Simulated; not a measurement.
**C7H5FO2: geometry relaxation**

C7H5FO2, SMILES O=C(O)c1ccccc1F, computed with RKS PBE0-D4/def2-SVP.

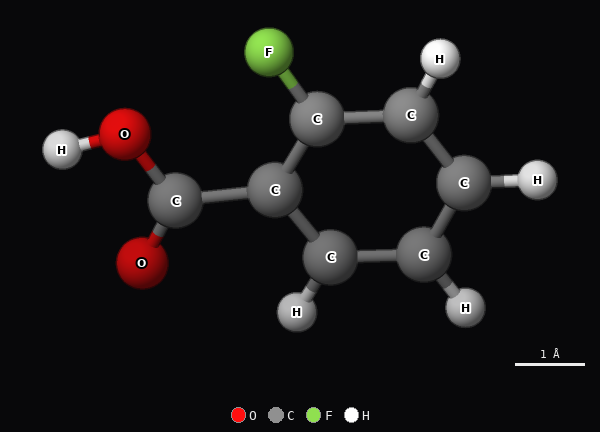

Figure 1. The structure as given in the input (ball-and-stick view, seen at an oblique angle). Bond lengths as drawn: C–C 1.38 to 1.48 Å, C–F 1.33 Å, C–H 1.08 Å, C–O 1.20 to 1.34 Å and H–O 0.97 Å.

Input
```yaml
crystal:
  periodic: [false, false, false]
  atoms:
    - { symbol: O, position_ang: [2.0015363, -1.52826566, -0.87024659] }
    - { symbol: C, position_ang: [1.57802823, -0.58119687, -0.25804722] }
    - { symbol: O, position_ang: [2.38309724, 0.26441076, 0.39513674] }
    - { symbol: C, position_ang: [0.13448601, -0.25386834, -0.16312801] }
    - { symbol: C, position_ang: [-0.74451218, -1.10924167, -0.8296372] }
    - { symbol: C, position_ang: [-2.10839475, -0.90120648, -0.80943382] }
    - { symbol: C, position_ang: [-2.62529808, 0.1827925, -0.11147505] }
    - { symbol: C, position_ang: [-1.77907787, 1.04779834, 0.55861377] }
    - { symbol: C, position_ang: [-0.41452186, 0.82427275, 0.52785626] }
    - { symbol: F, position_ang: [0.35651391, 1.68333974, 1.18714928] }
    - { symbol: H, position_ang: [3.28193859, -0.06359258, 0.25079353] }
    - { symbol: H, position_ang: [-0.30976245, -1.94466641, -1.36436991] }
    - { symbol: H, position_ang: [-2.76899469, -1.57964294, -1.33462679] }
    - { symbol: H, position_ang: [-3.69465817, 0.35771446, -0.08742759] }
    - { symbol: H, position_ang: [-2.15358023, 1.90073243, 1.1106126] }
basis:
  gaussian: { orbitals: def2-SVP }
hamiltonian:
  xc: pbe0
  dispersion: d4
relax:
  f_tol: 0.004
  max_steps: 80
```

Launched with:
```bash
dft run input.yaml --threads 4 --pin off --max-ram 10240MiB --backend cpu --events-out ev --progress --plain --runs-dir out
```

Log
```
The last accepted step is kept in [file] (removed where the run ends without a failure and the disk answers)
Engine: dft, x86_64-unknown-linux-gnu
Functional definition: PBE0
  parameter a = 0.25
  parameter kappa = 0.804
  parameter beta = 0.06672455060314922
  exchange = (1 - a)*pbe_x(kappa = kappa, mu = beta*pi^2/3) + a*exact_x
  correlation = pbe_c(beta = beta)
1875 factors; integrals over basis functions are off by at most 3.3e-4 eV
mean field evaluation 1: about -14117.2213 eV, gradient 6.3e1 eV
mean field evaluation 2: about -14111.8653 eV, gradient 8.4e1 eV
mean field evaluation 4: about -14125.6729 eV, gradient 5.0e0 eV
mean field evaluation 8: about -14125.8039 eV, gradient 4.9e-1 eV
mean field evaluation 16: about -14125.8045 eV, gradient 1.6e-4 eV
mean field -14125.80451217 eV, -519.1137410079 hartree, gradient 4.5e-5 eV, S^2 0.000000; 0 other end points of the search recorded, 0 dependent functions left out
the calculation of the forces begins
reference -14125.80453712 eV, -519.1137419249 hartree; 36, 36 occupied and 129, 129 virtual orbitals, 1875 factors
relax step   1: F+E_penalty+E_count = -14126.17460256 eV  Δ(F+E_penalty+E_count) = +0.000e0 eV  max|allowed force component| = 4.075e-1 eV/Å  Δτ_max = 0.0000 Å  (30 SCF iters, accepted)
these checks for a lower state are left out or cut short: starts, cluster_reference, orbital_swaps, neighbouring_geometries, increment
1875 factors; integrals over basis functions are off by at most 3.4e-4 eV
mean field -14125.82018012 eV, -519.1143167945 hartree, gradient 1.6e-5 eV, S^2 0.000000; 0 other end points of the search recorded, 0 dependent functions left out
the calculation of the forces begins
reference -14125.82020520 eV, -519.1143177161 hartree; 36, 36 occupied and 129, 129 virtual orbitals, 1875 factors
relax step   2: F+E_penalty+E_count = -14126.18933655 eV  Δ(F+E_penalty+E_count) = -1.473e-2 eV  max|allowed force component| = 1.804e-1 eV/Å  Δτ_max = 0.0134 Å  (34 SCF iters, accepted)
these checks for a lower state are left out or cut short: starts, cluster_reference, orbital_swaps, neighbouring_geometries, increment
1875 factors; integrals over basis functions are off by at most 3.5e-4 eV
mean field evaluation 32: about -14125.8218 eV, gradient 2.2e-5 eV
mean field -14125.82180587 eV, -519.1143765397 hartree, gradient 2.2e-5 eV, S^2 0.000000; 0 other end points of the search recorded, 0 dependent functions left out
the calculation of the forces begins
reference -14125.82183099 eV, -519.1143774629 hartree; 36, 36 occupied and 129, 129 virtual orbitals, 1875 factors
relax step   3: F+E_penalty+E_count = -14126.19066143 eV  Δ(F+E_penalty+E_count) = -1.325e-3 eV  max|allowed force component| = 3.782e-2 eV/Å  Δτ_max = 0.0046 Å  (26 SCF iters, accepted)
these checks for a lower state are left out or cut short: starts, cluster_reference, orbital_swaps, neighbouring_geometries, increment
1875 factors; integrals over basis functions are off by at most 3.5e-4 eV
mean field -14125.82182495 eV, -519.1143772409 hartree, gradient 9.6e-6 eV, S^2 0.000000; 0 other end points of the search recorded, 0 dependent functions left out
the calculation of the forces begins
reference -14125.82185007 eV, -519.1143781641 hartree; 36, 36 occupied and 129, 129 virtual orbitals, 1875 factors
relax step   4: F+E_penalty+E_count = -14126.19069639 eV  Δ(F+E_penalty+E_count) = -3.495e-5 eV  max|allowed force component| = 9.435e-3 eV/Å  Δτ_max = 0.0006 Å  (26 SCF iters, accepted)
these checks for a lower state are left out or cut short: starts, cluster_reference, orbital_swaps, neighbouring_geometries, increment
1875 factors; integrals over basis functions are off by at most 3.5e-4 eV
mean field -14125.82181484 eV, -519.1143768695 hartree, gradient 5.6e-5 eV, S^2 0.000000; 0 other end points of the search recorded, 0 dependent functions left out
the calculation of the forces begins
reference -14125.82183996 eV, -519.1143777926 hartree; 36, 36 occupied and 129, 129 virtual orbitals, 1875 factors
relax step   5: F+E_penalty+E_count = -14126.19069881 eV  Δ(F+E_penalty+E_count) = -2.422e-6 eV  max|allowed force component| = 7.560e-3 eV/Å  Δτ_max = 0.0008 Å  (23 SCF iters, accepted)
these checks for a lower state are left out or cut short: starts, cluster_reference, orbital_swaps, neighbouring_geometries, increment
1875 factors; integrals over basis functions are off by at most 3.5e-4 eV
mean field -14125.82181782 eV, -519.1143769788 hartree, gradient 2.7e-5 eV, S^2 0.000000; 0 other end points of the search recorded, 0 dependent functions left out
the calculation of the forces begins
reference -14125.82184293 eV, -519.1143779019 hartree; 36, 36 occupied and 129, 129 virtual orbitals, 1875 factors
relax step   6: F+E_penalty+E_count = -14126.19070216 eV  Δ(F+E_penalty+E_count) = -3.350e-6 eV  max|allowed force component| = 1.613e-3 eV/Å  Δτ_max = 0.0005 Å  (22 SCF iters, accepted)
1875 factors; integrals over basis functions are off by at most 3.5e-4 eV
mean field evaluation 64: about -14125.8218 eV, gradient 1.7e-4 eV
```

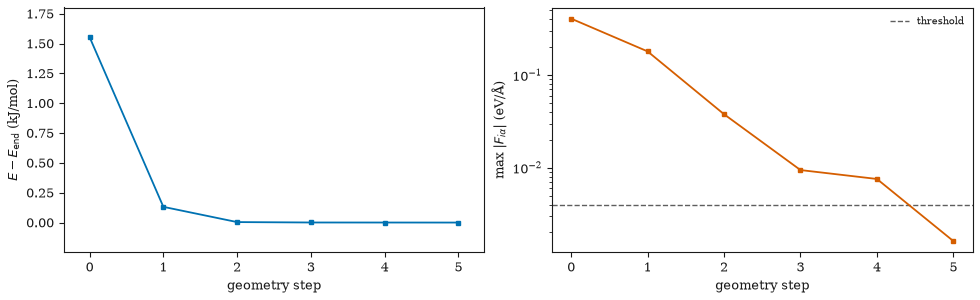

Figure 2. Progress of the relaxation, step by step (the first geometry is step 0 here and step 1 in the log).

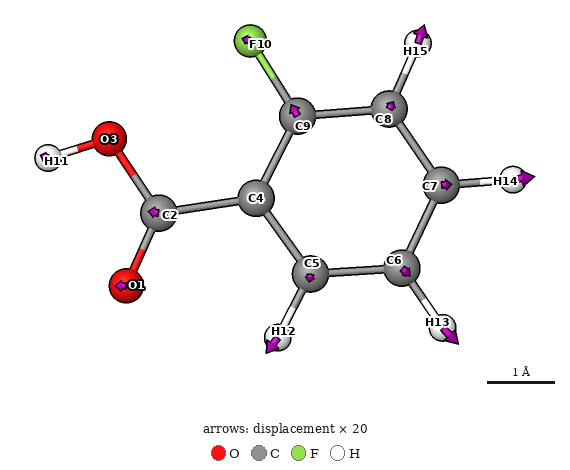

Figure 3. The starting structure with the displacements as pink arrows, magnified 20 times (ball-and-stick view, seen on its broad side). The two geometries are laid on each other by the best rigid fit. The largest move after the best rigid fit is that of H13, 0.018 Å. By element the largest moves are H 0.018 Å, C 0.011 Å, O 0.009 Å, F 0.007 Å. Distances before and after: C5–H12 1.083 → 1.092 Å, C4–C9 1.393 → 1.401 Å, C5–C6 1.380 → 1.388 Å, C4–C5 1.396 → 1.402 Å. The energy falls by 1.55 kJ/mol in 5 geometry steps. The largest force component goes from 0.41 to 0.0016 eV/Å. (Atoms are counted from 1 in the order of the input.)

```
mean field -14125.82181782 eV, -519.1143769788 hartree, gradient 2.7e-5 eV, S^2 0.000000; 1 other end points of the search recorded, 0 dependent functions left out
the calculation of the forces begins
reference -14125.82184293 eV, -519.1143779019 hartree; 36, 36 occupied and 129, 129 virtual orbitals, 1875 factors
Total energy: -14126.19072728 eV, -519.1279341515 hartree
Atom 0 at     2.010572    -1.529386    -0.870272 Å, force    -0.000222     0.000003     0.000339 eV/Å
Atom 1 at     1.586720    -0.580897    -0.256999 Å, force    -0.000376    -0.000245    -0.001163 eV/Å
Atom 2 at     2.386827     0.264235     0.395303 Å, force     0.000506    -0.000691    -0.000166 eV/Å
Atom 3 at     0.137809    -0.254651    -0.163339 Å, force     0.000806     0.000729     0.000907 eV/Å
Atom 4 at    -0.743925    -1.114937    -0.833436 Å, force    -0.000392     0.000116    -0.000184 eV/Å
Atom 5 at    -2.115420    -0.905715    -0.813155 Å, force     0.000025    -0.000175     0.000110 eV/Å
Atom 6 at    -2.633708     0.184291    -0.111240 Å, force    -0.000121    -0.000348    -0.000194 eV/Å
Atom 7 at    -1.782211     1.053094     0.561996 Å, force     0.001274     0.001001     0.000687 eV/Å
Atom 8 at    -0.408892     0.831385     0.533281 Å, force    -0.001183    -0.001613    -0.001122 eV/Å
Atom 9 at     0.363383     1.684378     1.188530 Å, force     0.000035     0.000451     0.000314 eV/Å
Atom 10 at     3.288592    -0.062236     0.252199 Å, force     0.000134     0.000718     0.000514 eV/Å
Atom 11 at    -0.301405    -1.955903    -1.371162 Å, force     0.000308    -0.000132     0.000047 eV/Å
Atom 12 at    -2.782225    -1.589036    -1.342353 Å, force    -0.000179    -0.000006    -0.000145 eV/Å
Atom 13 at    -3.711545     0.361468    -0.086514 Å, force    -0.000162     0.000174     0.000077 eV/Å
Atom 14 at    -2.157772     1.913289     1.118930 Å, force    -0.000452     0.000018    -0.000021 eV/Å
Dipole moment:    -0.325266     0.119418     0.052758 e Å
```

Trajectory as extended XYZ (Å, eV, eV/Å), 6 frames, from step=1 to step=6
```
15
Properties=species:S:1:pos:R:3:forces:R:3 step=1 energy=-14126.17460
O     2.0015   -1.5283   -0.8702    0.0364  -0.1190  -0.0788
C     1.5780   -0.5812   -0.2580    0.2187   0.1743   0.1402
O     2.3831    0.2644    0.3951   -0.1821  -0.0377  -0.0426
C     0.1345   -0.2539   -0.1631    0.1535  -0.0594  -0.0274
C    -0.7445   -1.1092   -0.8296    0.0451  -0.0463  -0.0281
C    -2.1084   -0.9012   -0.8094   -0.0700  -0.0290  -0.0256
C    -2.6253    0.1828   -0.1115   -0.0753   0.0073  -0.0017
C    -1.7791    1.0478    0.5586   -0.0793   0.0009  -0.0065
C    -0.4145    0.8243    0.5279    0.3884   0.4075   0.3148
F     0.3565    1.6833    1.1871   -0.0608  -0.1120  -0.0824
H     3.2819   -0.0636    0.2508    0.0878  -0.0349  -0.0160
H    -0.3098   -1.9447   -1.3644    0.1465  -0.2488  -0.1573
H    -2.7690   -1.5796   -1.3346   -0.2000  -0.2026  -0.1575
H    -3.6947    0.3577   -0.0874   -0.3196   0.0504   0.0057
H    -2.1536    1.9007    1.1106   -0.0894   0.2494   0.1633
15
Properties=species:S:1:pos:R:3:forces:R:3 step=2 energy=-14126.18934
O     2.0089   -1.5290   -0.8702   -0.0019  -0.0272  -0.0184
C     1.5844   -0.5810   -0.2573    0.1111   0.0638   0.0525
O     2.3868    0.2646    0.3955   -0.0770  -0.0308  -0.0277
C     0.1377   -0.2544   -0.1632    0.0054  -0.0370  -0.0244
C    -0.7439   -1.1134   -0.8324    0.0078  -0.0159  -0.0097
C    -2.1136   -0.9045   -0.8121   -0.0157  -0.0041  -0.0048
C    -2.6319    0.1840   -0.1112   -0.0138   0.0053   0.0023
C    -1.7814    1.0520    0.5613   -0.0431  -0.0216  -0.0186
C    -0.4109    0.8287    0.5312    0.1509   0.1804   0.1374
F     0.3611    1.6849    1.1887   -0.0472  -0.0748  -0.0556
H     3.2874   -0.0630    0.2516    0.0242  -0.0090  -0.0040
H    -0.3049   -1.9536   -1.3698    0.0425  -0.0571  -0.0356
H    -2.7785   -1.5868   -1.3405   -0.0487  -0.0481  -0.0372
H    -3.7077    0.3605   -0.0869   -0.0759   0.0126   0.0019
H    -2.1567    1.9103    1.1170   -0.0186   0.0635   0.0419
15
Properties=species:S:1:pos:R:3:forces:R:3 step=3 energy=-14126.19066
O     2.0113   -1.5293   -0.8701   -0.0062  -0.0015  -0.0029
C     1.5869   -0.5808   -0.2571    0.0252   0.0110   0.0133
O     2.3873    0.2644    0.3955   -0.0127  -0.0109  -0.0096
C     0.1384   -0.2547   -0.1633   -0.0217  -0.0091  -0.0093
C    -0.7438   -1.1149   -0.8334   -0.0012  -0.0013  -0.0020
C    -2.1154   -0.9056   -0.8131   -0.0003   0.0011   0.0016
C    -2.6340    0.1844   -0.1112    0.0032   0.0001   0.0005
C    -1.7823    1.0533    0.5621   -0.0080  -0.0127  -0.0096
C    -0.4093    0.8309    0.5329    0.0258   0.0378   0.0283
F     0.3630    1.6848    1.1887   -0.0142  -0.0220  -0.0164
H     3.2888   -0.0627    0.2521    0.0007   0.0021   0.0015
H    -0.3024   -1.9563   -1.3716    0.0038   0.0035   0.0031
H    -2.7820   -1.5891   -1.3424    0.0007   0.0024   0.0014
H    -3.7119    0.3614   -0.0865    0.0029   0.0001   0.0002
H    -2.1578    1.9135    1.1191    0.0021  -0.0007  -0.0002
15
Properties=species:S:1:pos:R:3:forces:R:3 step=4 energy=-14126.19070
O     2.0110   -1.5292   -0.8702   -0.0029  -0.0019   0.0009
C     1.5868   -0.5810   -0.2568    0.0069   0.0061  -0.0017
O     2.3870    0.2644    0.3954   -0.0020  -0.0048  -0.0016
C     0.1381   -0.2547   -0.1633   -0.0094  -0.0045  -0.0019
C    -0.7439   -1.1149   -0.8335   -0.0008  -0.0014   0.0003
C    -2.1154   -0.9057   -0.8131   -0.0001   0.0007  -0.0007
C    -2.6339    0.1844   -0.1112    0.0013   0.0000   0.0000
C    -1.7823    1.0532    0.5621   -0.0019  -0.0052  -0.0036
C    -0.4090    0.8312    0.5332    0.0029   0.0071   0.0051
F     0.3631    1.6843    1.1885    0.0008  -0.0014  -0.0008
H     3.2887   -0.0623    0.2519    0.0002   0.0021   0.0015
H    -0.3019   -1.9562   -1.3713    0.0015   0.0027   0.0016
H    -2.7821   -1.5891   -1.3424    0.0008   0.0016   0.0014
H    -3.7118    0.3615   -0.0866    0.0022   0.0000   0.0004
H    -2.1577    1.9135    1.1191    0.0006  -0.0011  -0.0008
15
Properties=species:S:1:pos:R:3:forces:R:3 step=5 energy=-14126.19070
O     2.0106   -1.5294   -0.8702    0.0000   0.0025  -0.0031
C     1.5868   -0.5806   -0.2574   -0.0026  -0.0075   0.0076
O     2.3868    0.2642    0.3953    0.0020   0.0013  -0.0025
C     0.1378   -0.2546   -0.1634    0.0007   0.0029  -0.0020
C    -0.7439   -1.1150   -0.8334   -0.0003   0.0008  -0.0013
C    -2.1154   -0.9057   -0.8131   -0.0001  -0.0009   0.0007
C    -2.6337    0.1843   -0.1112   -0.0001  -0.0004  -0.0002
C    -1.7822    1.0531    0.5620    0.0019   0.0008   0.0009
C    -0.4089    0.8314    0.5333   -0.0038  -0.0043  -0.0034
F     0.3634    1.6844    1.1884    0.0022   0.0031   0.0021
H     3.2885   -0.0625    0.2525    0.0001   0.0012   0.0008
H    -0.3014   -1.9559   -1.3712    0.0004   0.0001   0.0005
H    -2.7822   -1.5891   -1.3423    0.0000   0.0003   0.0001
H    -3.7116    0.3614   -0.0865    0.0002   0.0003   0.0000
H    -2.1577    1.9133    1.1189   -0.0006  -0.0004  -0.0001
15
Properties=species:S:1:pos:R:3:forces:R:3 step=6 energy=-14126.19070
O     2.0106   -1.5294   -0.8703   -0.0002   0.0000   0.0003
C     1.5867   -0.5809   -0.2570   -0.0004  -0.0002  -0.0012
O     2.3868    0.2642    0.3953    0.0005  -0.0007  -0.0002
C     0.1378   -0.2547   -0.1633    0.0008   0.0007   0.0009
C    -0.7439   -1.1149   -0.8334   -0.0004   0.0001  -0.0002
C    -2.1154   -0.9057   -0.8132    0.0000  -0.0002   0.0001
C    -2.6337    0.1843   -0.1112   -0.0001  -0.0003  -0.0002
C    -1.7822    1.0531    0.5620    0.0013   0.0010   0.0007
C    -0.4089    0.8314    0.5333   -0.0012  -0.0016  -0.0011
F     0.3634    1.6844    1.1885    0.0000   0.0005   0.0003
H     3.2886   -0.0622    0.2522    0.0001   0.0007   0.0005
H    -0.3014   -1.9559   -1.3712    0.0003  -0.0001   0.0000
H    -2.7822   -1.5890   -1.3424   -0.0002   0.0000  -0.0001
H    -3.7115    0.3615   -0.0865   -0.0002   0.0002   0.0001
H    -2.1578    1.9133    1.1189   -0.0005   0.0000   0.0000
```

Key numbers

| quantity | value |
| --- | --- |
| outcome | converged |
| total energy | −14126.1907 eV |
| mean-field energy | −14125.8218 eV |
| SCF solution under orbital rotations | stable |
| largest force (length of the vector) at the end | 0.002 eV/Å |
| hardware | 4 threads of Intel Xeon (Granite Rapids), 16 GiB of memory available, shared host |
| wall time | 15 s (CPU time 55 s) |
| peak memory | 0.6 GiB |
